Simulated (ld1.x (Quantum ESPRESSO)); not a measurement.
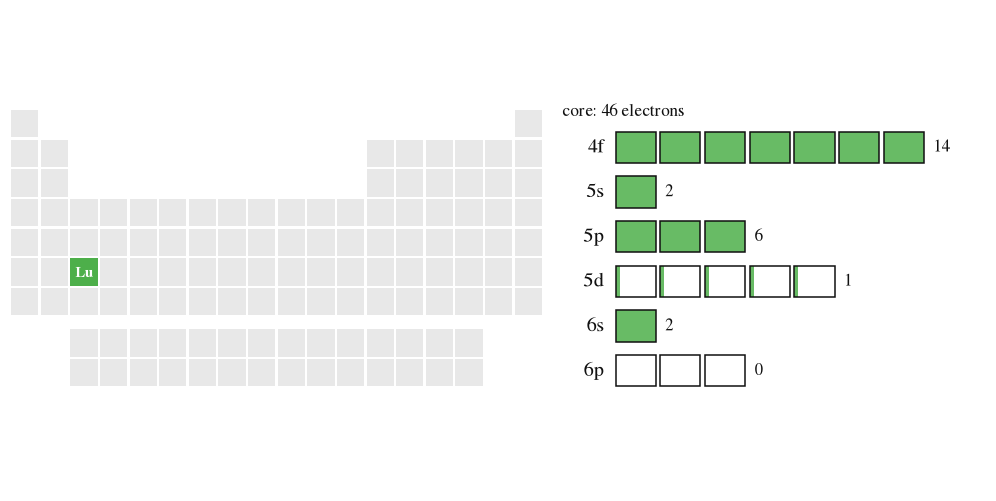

Left, the place of lutetium in the periodic table; right, the valence shells of the reference configuration: a box for each of the 2l + 1 orbitals, shaded by the share of the shell that is filled, with the electron count at the right.

**Lu: pseudopotential generation (part 1 of 2)**

Lutetium (Lu, Z = 71), core [Kr] 4d10, reference valence 4f14 5s2 5p6 5d1 6s2 6p0, valence charge 25. Computed at this level: ultrasoft potential, PBE, fully relativistic, made with ld1.x (Quantum ESPRESSO) 7.5.

**Input file**
```
 &input
   title='Lu', zed=71., rel=2, dft='PBE', iswitch=3,
   config='[Xe] 4f14 5d1 6s2 6p0', rel_dist='average',
   nld=7, rlderiv=3.35, eminld=-6.0, emaxld=5.0, deld=0.02
 /
 &inputp
   pseudotype=3, tm=.true., lloc=-1, rcloc=2.80,
   nlcc=.true., new_core_ps=.true.,
   file_pseudopw='Lu.UPF', file_wfcaegen='ae.wfc', file_wfcncgen='nc.wfc', file_beta='beta', file_chi='chi', file_wfcusgen='us.wfc'
 /
8
5S  1  0   2.00   0.00  1.50  1.80  0.0
6S  2  0   2.00   0.00  1.50  1.80  0.0
5P  2  1   6.00   0.00  1.85  2.20  0.0
6P  3  1   0.00   0.00  1.85  2.20  0.0
5D  3  2   1.00   0.00  2.30  3.10  0.0
5D  3  2   0.00   0.35  2.30  3.10  0.0
4F  4  3  14.00   0.00  0.50  0.65  0.0
4F  4  3   0.00   1.50  0.50  0.65  0.0
 &test
   configts(1)='4f14 5s2 5p6 5d1 6s2 6p0'
 /
```

**Input of the test run**
```
 &input
   title='Lu', zed=71., rel=2, dft='PBE', iswitch=2,
   config='[Xe] 4f14 5d1 6s2 6p0', rel_dist='average'
 /
 &test
   file_pseudo='Lu.UPF', nconf=8,
   configts(1)='4f14 5s2 5p6 5d1 6s2 6p0',
   configts(2)='4f14 5s2 5p6 5d1 6s1 6p0',
   configts(3)='4f14 5s2 5p6 5d1 6s0 6p0',
   configts(4)='4f14 5s2 5p6 5d0 6s0 6p0',
   configts(5)='4f14 5s2 5p6 5d1 6s1.5 6p0',
   configts(6)='4f14 5s2 5p6 5d2 6s0 6p0',
   configts(7)='4f14 5s2 5p6 5d0 6s2 6p1',
   configts(8)='4f13 5s2 5p6 5d0 6s0 6p0'
 /
```

Command:
```bash
ld1.x < Lu.in > Lu.out
```

**The program's output**
```
     Program LD1 v.7.5
 state nlj           4           3   2.5000000000000000       not converged
 state nlj           4           3   3.5000000000000000       not converged
 state nlj           4           3   2.5000000000000000       not converged
 state nlj           4           3   3.5000000000000000       not converged
 state nlj           5           2   1.5000000000000000       not converged
 state nlj           5           2   2.5000000000000000       not converged
 state nlj           6           1  0.50000000000000000       not converged
 state nlj           6           1   1.5000000000000000       not converged
 classical turning point too close to mesh           5           2          -3
 classical turning point too close to mesh           6           0          -1
     --------------------------- All-electron run ----------------------------

     Lu
     dirac relativistic calculation

     atomic number is 71.00
     dft =PBE   lsd =0 sic =0 latt =0  beta=0.20 tr2=1.0E-14
     Exchange-correlation= PBE
                           (   1   4   3   4   0   0   0)
     mesh =1271 r(mesh) = 100.71756 a.u. xmin = -7.00 dx = 0.01250
     1 Ry =  13.60569312 eV, c = 137.03599908

     n l j   nl                  e(Ry)          e(Ha)          e(eV)
     Spin orbit split results
     1 0 0.5 1S 1( 2.00)     -4642.5084     -2321.2542    -63164.5451
     2 0 0.5 2S 1( 2.00)      -789.7580      -394.8790    -10745.2057
     2 1 0.5 2P 1( 2.00)      -753.7093      -376.8547    -10254.7377
     2 1 1.5 2P 1( 4.00)      -671.5660      -335.7830     -9137.1207
     3 0 0.5 3S 1( 2.00)      -178.9683       -89.4841     -2434.9874
     3 1 0.5 3P 1( 2.00)      -163.0414       -81.5207     -2218.2915
     3 1 1.5 3P 1( 4.00)      -145.5203       -72.7602     -1979.9049
     4 0 0.5 4S 1( 2.00)       -35.6272       -17.8136      -484.7322
     4 1 0.5 4P 1( 2.00)       -29.1448       -14.5724      -396.5355
     4 1 1.5 4P 1( 4.00)       -25.1588       -12.5794      -342.3026
     3 2 1.5 3D 1( 4.00)      -118.5248       -59.2624     -1612.6122
     3 2 2.5 3D 1( 6.00)      -114.7001       -57.3500     -1560.5742
     5 0 0.5 5S 1( 2.00)        -4.4777        -2.2388       -60.9222
     5 1 0.5 5P 1( 2.00)        -2.6890        -1.3445       -36.5858
     5 1 1.5 5P 1( 4.00)        -2.1836        -1.0918       -29.7098
     4 2 1.5 4D 1( 4.00)       -14.5118        -7.2559      -197.4427
     4 2 2.5 4D 1( 6.00)       -13.7842        -6.8921      -187.5431
     4 3 2.5 4F 1( 6.00)        -0.7675        -0.3838       -10.4430
     4 3 3.5 4F 1( 8.00)        -0.6557        -0.3278        -8.9207
     5 2 1.5 5D 1( 0.40)        -0.1432        -0.0716        -1.9477
     5 2 2.5 5D 1( 0.60)        -0.1199        -0.0599        -1.6306
     6 0 0.5 6S 1( 2.00)        -0.3425        -0.1713        -4.6603
     6 1 0.5 6P 1( 0.00)        -0.1163        -0.0581        -1.5822
     6 1 1.5 6P 1( 0.00)        -0.0925        -0.0462        -1.2582
     Averaged results
     1 0     1S 1( 2.00)     -4642.5084     -2321.2542    -63164.5451
     2 0     2S 1( 2.00)      -789.7580      -394.8790    -10745.2057
     2 1     2P 1( 6.00)      -698.9471      -349.4735     -9509.6597
     3 0     3S 1( 2.00)      -178.9683       -89.4841     -2434.9874
     3 1     3P 1( 6.00)      -151.3607       -75.6803     -2059.3671
     4 0     4S 1( 2.00)       -35.6272       -17.8136      -484.7322
     4 1     4P 1( 6.00)       -26.4875       -13.2437      -360.3802
     3 2     3D 1(10.00)      -116.2300       -58.1150     -1581.3894
     5 0     5S 1( 2.00)        -4.4777        -2.2388       -60.9222
     5 1     5P 1( 6.00)        -2.3521        -1.1760       -32.0018
     4 2     4D 1(10.00)       -14.0752        -7.0376      -191.5029
     4 3     4F 1(14.00)        -0.7036        -0.3518        -9.5731
     5 2     5D 1( 1.00)        -0.1292        -0.0646        -1.7575
     6 0     6S 1( 2.00)        -0.3425        -0.1713        -4.6603
     6 1     6P 1( 0.00)        -0.1004        -0.0502        -1.3662

     final scf error:  4.2E-15 reached in  33 iterations

     Etot =  -29162.187544 Ry,  -14581.093772 Ha, -396771.774518 eV

     Ekin =   32514.989011 Ry,   16257.494506 Ha,  442388.962384 eV
     Encl =  -72529.914500 Ry,  -36264.957250 Ha, -986819.758927 eV
     Eh   =   11457.006154 Ry,    5728.503077 Ha,  155880.509843 eV
     Exc  =    -604.268209 Ry,    -302.134105 Ha,   -8221.487817 eV

     normalization and overlap integrals

     s(1S/1S) =  1.000000  <r> =   0.0193  <r2> =    0.0005  r(max) =   0.0121
     s(2S/2S) =  1.000000  <r> =   0.0812  <r2> =    0.0079  r(max) =   0.0698
     s(2P/2P) =  1.000000  <r> =   0.0674  <r2> =    0.0056  r(max) =   0.0523
     s(2P/2P) =  1.000000  <r> =   0.0750  <r2> =    0.0069  r(max) =   0.0586
     s(3S/3S) =  1.000000  <r> =   0.2121  <r2> =    0.0516  r(max) =   0.1969
     s(3P/3P) =  1.000000  <r> =   0.2020  <r2> =    0.0475  r(max) =   0.1849
     s(3P/3P) =  1.000000  <r> =   0.2162  <r2> =    0.0542  r(max) =   0.1969
     s(4S/4S) =  1.000000  <r> =   0.4778  <r2> =    0.2581  r(max) =   0.4492
     s(4P/4P) =  1.000000  <r> =   0.4850  <r2> =    0.2681  r(max) =   0.4492
     s(4P/4P) =  1.000000  <r> =   0.5176  <r2> =    0.3051  r(max) =   0.4782
     s(3D/3D) =  1.000000  <r> =   0.1898  <r2> =    0.0424  r(max) =   0.1553
     s(3D/3D) =  1.000000  <r> =   0.1942  <r2> =    0.0442  r(max) =   0.1592
     s(5S/5S) =  1.000000  <r> =   1.1721  <r2> =    1.5482  r(max) =   1.0380
     s(5P/5P) =  1.000000  <r> =   1.3163  <r2> =    1.9739  r(max) =   1.1329
     s(5P/5P) =  1.000000  <r> =   1.4308  <r2> =    2.3364  r(max) =   1.2212
     s(4D/4D) =  1.000000  <r> =   0.5409  <r2> =    0.3399  r(max) =   0.4782
     s(4D/4D) =  1.000000  <r> =   0.5524  <r2> =    0.3544  r(max) =   0.4842
     s(4F/4F) =  1.000000  <r> =   0.7163  <r2> =    0.6824  r(max) =   0.4664
     s(4F/4F) =  1.000000  <r> =   0.7326  <r2> =    0.7196  r(max) =   0.4723
     s(5D/5D) =  1.000000  <r> =   2.8268  <r2> =   10.2539  r(max) =   1.7992
     s(5D/5D) =  1.000000  <r> =   3.0071  <r2> =   11.6733  r(max) =   1.8679
     s(6S/6S) =  1.000000  <r> =   3.6457  <r2> =   15.1764  r(max) =   3.0797
     s(6P/6P) =  1.000000  <r> =   5.0564  <r2> =   29.7881  r(max) =   4.0545
     s(6P/6P) =  1.000000  <r> =   5.5420  <r2> =   35.8030  r(max) =   4.3702

     ------------------------ End of All-electron run ------------------------

     --------------------- Generating US pseudopotential ---------------------

      Generating local potential from pseudized AE potential:
      Matching radius rcloc =   2.8000

      Local pseudo, rcloc= 2.822 Estimated cut-off energy=     3.03 Ry

      Computing core charge for nlcc:

       r > 0.56 : true rho core
      Core charge pseudized with two Bessel functions
      Integrated core pseudo-charge :  25.46

     Fully relativistic calculation: |psi|^2

     Wfc 5S LC norm =  0.99965458 SC norm =  0.00034542 missing  0.00000000

     Wfc 6S LC norm =  0.99996585 SC norm =  0.00003250 missing  0.00000165

     Wfc 5P LC norm =  0.99972754 SC norm =  0.00027245 missing  0.00000001

     Wfc 5P LC norm =  0.99976811 SC norm =  0.00023185 missing  0.00000004

     Wfc 6P LC norm =  0.99998321 SC norm =  0.00001662 missing  0.00000017

     Wfc 6P LC norm =  0.99998589 SC norm =  0.00001179 missing  0.00000232

     Wfc 5D LC norm =  0.99993352 SC norm =  0.00006645 missing  0.00000003

     Wfc 5D LC norm =  0.99994074 SC norm =  0.00005667 missing  0.00000259

     Wfc 4F LC norm =  0.99922430 SC norm =  0.00077570 missing  0.00000000

     Wfc 4F LC norm =  0.99924531 SC norm =  0.00075467 missing  0.00000002

      Wfc   5S  rcut= 1.510  Using Troullier-Martins method
      Wfc-us  5S rcutus= 1.799  Estimated cut-off energy=    16.80 Ry

      Wfc   6S  rcut= 1.510  Using Troullier-Martins method
      Wfc-us  6S rcutus= 1.799  Estimated cut-off energy=    33.39 Ry

      Wfc   5P  rcut= 1.845  Using Troullier-Martins method
      Wfc-us  5P rcutus= 2.197  Estimated cut-off energy=    17.83 Ry

      Wfc   5P  rcut= 1.845  Using Troullier-Martins method
      Wfc-us  5P rcutus= 2.197  Estimated cut-off energy=    17.54 Ry

      Wfc   6P  rcut= 1.845  Using Troullier-Martins method
      Wfc-us  6P rcutus= 2.197  Estimated cut-off energy=    33.22 Ry

      Wfc   6P  rcut= 1.845  Using Troullier-Martins method
      Wfc-us  6P rcutus= 2.197  Estimated cut-off energy=    32.09 Ry

      Wfc   5D  rcut= 2.310  Using Troullier-Martins method
      Wfc-us  5D rcutus= 3.118  Estimated cut-off energy=    11.79 Ry

      Wfc   5D  rcut= 2.310  Using Troullier-Martins method
      Wfc-us  5D rcutus= 3.118  Estimated cut-off energy=    11.74 Ry

      Wfc   5D  rcut= 2.310  Using Troullier-Martins method
      Wfc-us  5D rcutus= 3.118  Estimated cut-off energy=    17.32 Ry

      Wfc   5D  rcut= 2.310  Using Troullier-Martins method
      Wfc-us  5D rcutus= 3.118  Estimated cut-off energy=    16.18 Ry

      Wfc   4F  rcut= 0.503  Using Troullier-Martins method
      Wfc-us  4F rcutus= 0.646  Estimated cut-off energy=   372.15 Ry

      Wfc   4F  rcut= 0.503  Using Troullier-Martins method
      Wfc-us  4F rcutus= 0.646  Estimated cut-off energy=   371.84 Ry

      Wfc   4F  rcut= 0.503  Using Troullier-Martins method
      Wfc-us  4F rcutus= 0.646  Estimated cut-off energy=   380.58 Ry

      Wfc   4F  rcut= 0.503  Using Troullier-Martins method
      Wfc-us  4F rcutus= 0.646  Estimated cut-off energy=   379.63 Ry

     ------------------- End of pseudopotential generation -------------------

 state nlj           4           3   2.5000000000000000       not converged
 state nlj           4           3   3.5000000000000000       not converged
 state nlj           4           3   2.5000000000000000       not converged
 state nlj           4           3   3.5000000000000000       not converged
 state nlj           5           2   1.5000000000000000       not converged
 state nlj           5           2   2.5000000000000000       not converged
 state nlj           6           1  0.50000000000000000       not converged
 state nlj           6           1   1.5000000000000000       not converged
 classical turning point too close to mesh           5           2          -3
 classical turning point too close to mesh           6           0          -1
     --------------------------- All-electron run ----------------------------

     Lu
     dirac relativistic calculation

     atomic number is 71.00
     dft =PBE   lsd =0 sic =0 latt =0  beta=0.20 tr2=1.0E-14
     Exchange-correlation= PBE
                           (   1   4   3   4   0   0   0)
     mesh =1271 r(mesh) = 100.71756 a.u. xmin = -7.00 dx = 0.01250
     1 Ry =  13.60569312 eV, c = 137.03599908

     n l j   nl                  e(Ry)          e(Ha)          e(eV)
     Spin orbit split results
     1 0 0.5 1S 1( 2.00)     -4642.5084     -2321.2542    -63164.5451
     2 0 0.5 2S 1( 2.00)      -789.7580      -394.8790    -10745.2057
     2 1 0.5 2P 1( 2.00)      -753.7093      -376.8547    -10254.7377
     2 1 1.5 2P 1( 4.00)      -671.5660      -335.7830     -9137.1207
     3 0 0.5 3S 1( 2.00)      -178.9683       -89.4841     -2434.9874
     3 1 0.5 3P 1( 2.00)      -163.0414       -81.5207     -2218.2915
     3 1 1.5 3P 1( 4.00)      -145.5203       -72.7602     -1979.9049
     4 0 0.5 4S 1( 2.00)       -35.6272       -17.8136      -484.7322
     4 1 0.5 4P 1( 2.00)       -29.1448       -14.5724      -396.5355
     4 1 1.5 4P 1( 4.00)       -25.1588       -12.5794      -342.3026
     3 2 1.5 3D 1( 4.00)      -118.5248       -59.2624     -1612.6122
     3 2 2.5 3D 1( 6.00)      -114.7001       -57.3500     -1560.5742
     5 0 0.5 5S 1( 2.00)        -4.4777        -2.2388       -60.9222
     5 1 0.5 5P 1( 2.00)        -2.6890        -1.3445       -36.5858
     5 1 1.5 5P 1( 4.00)        -2.1836        -1.0918       -29.7098
     4 2 1.5 4D 1( 4.00)       -14.5118        -7.2559      -197.4427
     4 2 2.5 4D 1( 6.00)       -13.7842        -6.8921      -187.5431
     4 3 2.5 4F 1( 6.00)        -0.7675        -0.3838       -10.4430
     4 3 3.5 4F 1( 8.00)        -0.6557        -0.3278        -8.9207
     5 2 1.5 5D 1( 0.40)        -0.1432        -0.0716        -1.9477
     5 2 2.5 5D 1( 0.60)        -0.1199        -0.0599        -1.6306
     6 0 0.5 6S 1( 2.00)        -0.3425        -0.1713        -4.6603
     6 1 0.5 6P 1( 0.00)        -0.1163        -0.0581        -1.5822
     6 1 1.5 6P 1( 0.00)        -0.0925        -0.0462        -1.2582
     Averaged results
     1 0     1S 1( 2.00)     -4642.5084     -2321.2542    -63164.5451
     2 0     2S 1( 2.00)      -789.7580      -394.8790    -10745.2057
     2 1     2P 1( 6.00)      -698.9471      -349.4735     -9509.6597
     3 0     3S 1( 2.00)      -178.9683       -89.4841     -2434.9874
     3 1     3P 1( 6.00)      -151.3607       -75.6803     -2059.3671
     4 0     4S 1( 2.00)       -35.6272       -17.8136      -484.7322
     4 1     4P 1( 6.00)       -26.4875       -13.2437      -360.3802
     3 2     3D 1(10.00)      -116.2300       -58.1150     -1581.3894
     5 0     5S 1( 2.00)        -4.4777        -2.2388       -60.9222
     5 1     5P 1( 6.00)        -2.3521        -1.1760       -32.0018
     4 2     4D 1(10.00)       -14.0752        -7.0376      -191.5029
     4 3     4F 1(14.00)        -0.7036        -0.3518        -9.5731
     5 2     5D 1( 1.00)        -0.1292        -0.0646        -1.7575
     6 0     6S 1( 2.00)        -0.3425        -0.1713        -4.6603
     6 1     6P 1( 0.00)        -0.1004        -0.0502        -1.3662

     final scf error:  4.2E-15 reached in  33 iterations

     Etot =  -29162.187544 Ry,  -14581.093772 Ha, -396771.774518 eV

     Ekin =   32514.989011 Ry,   16257.494506 Ha,  442388.962384 eV
     Encl =  -72529.914500 Ry,  -36264.957250 Ha, -986819.758927 eV
     Eh   =   11457.006154 Ry,    5728.503077 Ha,  155880.509843 eV
     Exc  =    -604.268209 Ry,    -302.134105 Ha,   -8221.487817 eV

     normalization and overlap integrals

     s(1S/1S) =  1.000000  <r> =   0.0193  <r2> =    0.0005  r(max) =   0.0121
     s(2S/2S) =  1.000000  <r> =   0.0812  <r2> =    0.0079  r(max) =   0.0698
     s(2P/2P) =  1.000000  <r> =   0.0674  <r2> =    0.0056  r(max) =   0.0523
     s(2P/2P) =  1.000000  <r> =   0.0750  <r2> =    0.0069  r(max) =   0.0586
     s(3S/3S) =  1.000000  <r> =   0.2121  <r2> =    0.0516  r(max) =   0.1969
     s(3P/3P) =  1.000000  <r> =   0.2020  <r2> =    0.0475  r(max) =   0.1849
     s(3P/3P) =  1.000000  <r> =   0.2162  <r2> =    0.0542  r(max) =   0.1969
     s(4S/4S) =  1.000000  <r> =   0.4778  <r2> =    0.2581  r(max) =   0.4492
     s(4P/4P) =  1.000000  <r> =   0.4850  <r2> =    0.2681  r(max) =   0.4492
     s(4P/4P) =  1.000000  <r> =   0.5176  <r2> =    0.3051  r(max) =   0.4782
     s(3D/3D) =  1.000000  <r> =   0.1898  <r2> =    0.0424  r(max) =   0.1553
     s(3D/3D) =  1.000000  <r> =   0.1942  <r2> =    0.0442  r(max) =   0.1592
     s(5S/5S) =  1.000000  <r> =   1.1721  <r2> =    1.5482  r(max) =   1.0380
     s(5P/5P) =  1.000000  <r> =   1.3163  <r2> =    1.9739  r(max) =   1.1329
     s(5P/5P) =  1.000000  <r> =   1.4308  <r2> =    2.3364  r(max) =   1.2212
     s(4D/4D) =  1.000000  <r> =   0.5409  <r2> =    0.3399  r(max) =   0.4782
     s(4D/4D) =  1.000000  <r> =   0.5524  <r2> =    0.3544  r(max) =   0.4842
     s(4F/4F) =  1.000000  <r> =   0.7163  <r2> =    0.6824  r(max) =   0.4664
     s(4F/4F) =  1.000000  <r> =   0.7326  <r2> =    0.7196  r(max) =   0.4723
     s(5D/5D) =  1.000000  <r> =   2.8268  <r2> =   10.2539  r(max) =   1.7992
     s(5D/5D) =  1.000000  <r> =   3.0071  <r2> =   11.6733  r(max) =   1.8679
     s(6S/6S) =  1.000000  <r> =   3.6457  <r2> =   15.1764  r(max) =   3.0797
     s(6P/6P) =  1.000000  <r> =   5.0564  <r2> =   29.7881  r(max) =   4.0545
     s(6P/6P) =  1.000000  <r> =   5.5420  <r2> =   35.8030  r(max) =   4.3702

     ------------------------ End of All-electron run ------------------------

     Computing logarithmic derivative in   3.34040

       Warning: n=4, l=3 expected 0 nodes, found 1
       Setting wfc to zero for this iteration
       (This warning will only be printed once per wavefunction)

       Warning: n=1, l=0 expected 0 nodes, found 1
       Setting wfc to zero for this iteration
       (This warning will only be printed once per wavefunction)

       Warning: n=2, l=1 expected 0 nodes, found 1
       Setting wfc to zero for this iteration
       (This warning will only be printed once per wavefunction)

     Computing logarithmic derivative in   3.34040
     Computing the partial wave expansion
     R is outside the sphere for l=    0 j= 0.50
     R is outside the sphere for l=    0 j= 0.50
     R is outside the sphere for l=    1 j= 0.50
     R is outside the sphere for l=    1 j= 0.50
     R is outside the sphere for l=    1 j= 1.50
     R is outside the sphere for l=    1 j= 1.50
     R is outside the sphere for l=    2 j= 1.50
     R is outside the sphere for l=    2 j= 1.50
     R is outside the sphere for l=    2 j= 2.50
     R is outside the sphere for l=    2 j= 2.50
     R is outside the sphere for l=    3 j= 2.50
     R is outside the sphere for l=    3 j= 2.50
     R is outside the sphere for l=    3 j= 3.50
     R is outside the sphere for l=    3 j= 3.50

     ---------------------- Testing the pseudopotential ----------------------

     Lu
     dirac relativistic calculation

     atomic number is 71.00   valence charge is 25.00
     dft =PBE   lsd =0 sic =0 latt =0  beta=0.20 tr2=1.0E-14
     mesh =1271 r(mesh) = 100.71756 xmin = -7.00 dx = 0.01250

     n l  j  nl             e AE (Ry)       e PS (Ry)    De AE-PS (Ry)
     4 3 2.5 4F   1( 6.00)       -0.76755       -0.86037        0.09283  !
     4 3 3.5 4F   1( 8.00)       -0.65566       -0.74775        0.09208  !
     1 0 0.5 5S   1( 2.00)       -4.47770       -4.55621        0.07851  !
     2 1 0.5 5P   1( 2.00)       -2.68901       -2.76607        0.07706  !
     2 1 1.5 5P   1( 4.00)       -2.18363       -2.25983        0.07620  !
     3 2 1.5 5D   1( 0.40)       -0.14315       -0.19854        0.05539  !
     3 2 2.5 5D   1( 0.60)       -0.11985       -0.17314        0.05329  !
     2 0 0.5 6S   1( 2.00)       -0.34252       -0.29890       -0.04362  !
     3 1 0.5 6P   1( 0.00)       -0.11629       -0.10791       -0.00838  !
     3 1 1.5 6P   1( 0.00)       -0.09247       -0.09227       -0.00020

     eps = 1.1E-15  iter = 22

     Etot =  -29162.187544 Ry,  -14581.093772 Ha, -396771.774518 eV
     Etotps =  -661.724269 Ry,    -330.862135 Ha,   -9003.217340 eV

     Ekin =     513.617701 Ry,     256.808850 Ha,    6988.124819 eV
     Encl =   -1059.630518 Ry,    -529.815259 Ha,  -14417.007652 eV
     Ehrt =     526.628136 Ry,     263.314068 Ha,    7165.140810 eV
     Ecxc =    -180.290153 Ry,     -90.145076 Ha,   -2452.972494 eV
     (Ecc =    -107.201110 Ry,     -53.600555 Ha,   -1458.545409 eV)
     Epseu=    -462.049435 Ry,    -231.024718 Ha,   -6286.502822 eV

     ---------------------- End of pseudopotential test ----------------------
```

**Output of the test run (extracts)**
```
     ---------------------- Testing the pseudopotential ----------------------

     Lu
     dirac relativistic calculation

     atomic number is 71.00   valence charge is 25.00
     dft =PBE   lsd =0 sic =0 latt =0  beta=0.20 tr2=1.0E-14
     mesh =1271 r(mesh) = 100.71756 xmin = -7.00 dx = 0.01250

     n l  j  nl             e AE (Ry)       e PS (Ry)    De AE-PS (Ry)
     4 3 2.5 4F   1( 6.00)       -0.76755       -0.86037        0.09283  !
     4 3 3.5 4F   1( 8.00)       -0.65566       -0.74775        0.09208  !
     1 0 0.5 5S   1( 2.00)       -4.47770       -4.55621        0.07851  !
     2 1 0.5 5P   1( 2.00)       -2.68901       -2.76607        0.07706  !
     2 1 1.5 5P   1( 4.00)       -2.18363       -2.25983        0.07620  !
     3 2 1.5 5D   1( 0.40)       -0.14315       -0.19854        0.05539  !
     3 2 2.5 5D   1( 0.60)       -0.11985       -0.17314        0.05329  !
     2 0 0.5 6S   1( 2.00)       -0.34252       -0.29890       -0.04362  !
     3 1 0.5 6P   1( 0.00)       -0.11629       -0.10791       -0.00838  !
     3 1 1.5 6P   1( 0.00)       -0.09247       -0.09227       -0.00020

     eps = 6.8E-15  iter = 21

     Etot =  -29162.187544 Ry,  -14581.093772 Ha, -396771.774518 eV
     Etotps =  -661.724273 Ry,    -330.862137 Ha,   -9003.217393 eV
```

(Continued in part 2.) Outcome of the run: generated; the Bessel test doesn't meet the 5s level; the pseudo-atom misses its reference levels by up to 1.26 eV (4f); ld1.x warns of wrong node counts.

Cost: the run behind this took 5.2 s of wall time on one thread (processor not recorded).
